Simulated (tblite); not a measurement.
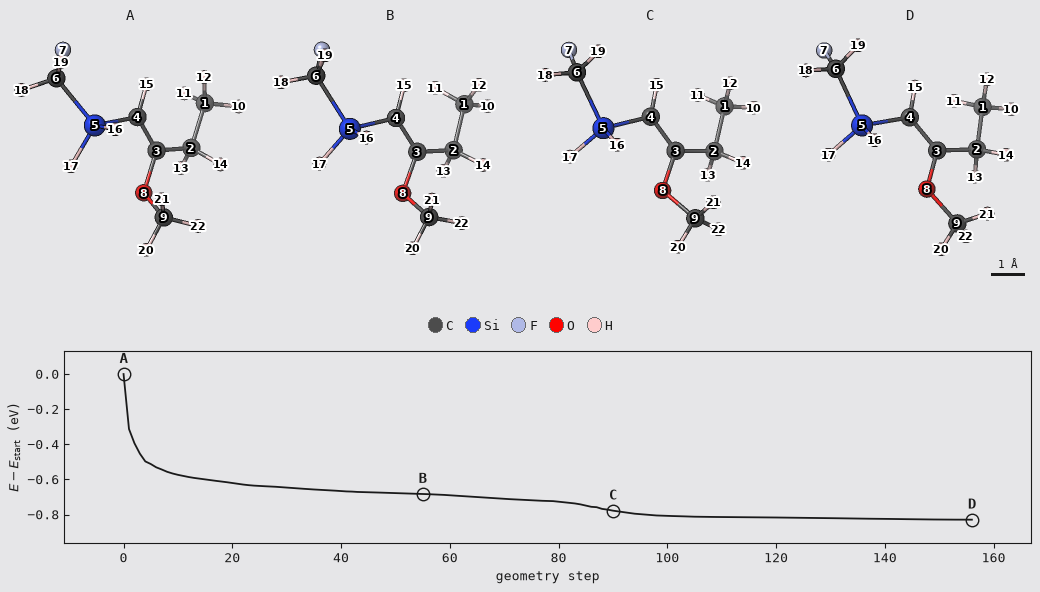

Frames of a relaxation of C6H13FOSi, marked on the history of the run. The picture is a ball-and-stick view, seen from a free direction.

The calculation used tblite, GFN2-xTB geometry optimisation, gas phase. 

What happens along the run?

Answer. The atom that moves furthest after the best rigid fit is H21 (1.67 Å). Largest moves by element: H 1.67 Å, F 0.59 Å, O 0.59 Å, C 0.58 Å, Si 0.41 Å. Among the contacts that change: Si5–C6 1.861 → 1.923 Å, C1–H10 1.140 → 1.088 Å, C1–H11 1.130 → 1.087 Å, C1–C2 1.483 → 1.523 Å. Bond angles that change, for instance: C2–C1–H12 119.6° → 111.0°, H10–C1–H11 101.9° → 108.4°, C4–Si5–H17 107.2° → 113.1°. Among other motions, groups turn about C3–O8 by about 75°, Si5–C6 by about 45°, C4–Si5 by about 35°. The energy falls by 0.829 eV in 156 geometry steps. From step 0 to 55: H11 moves most (0.62 Å), energy −0.683 eV. From step 55 to 90: H21 moves most (0.71 Å), energy −0.095 eV. From step 90 to 156: H21 moves most (0.73 Å), energy −0.051 eV.

The GFN2-xTB geometry optimisation behind this (22 atoms in its input) needed 2.4 s of wall time on one thread of Arm Neoverse N1, with a peak memory of 0.18 GiB. The host was shared with other jobs.
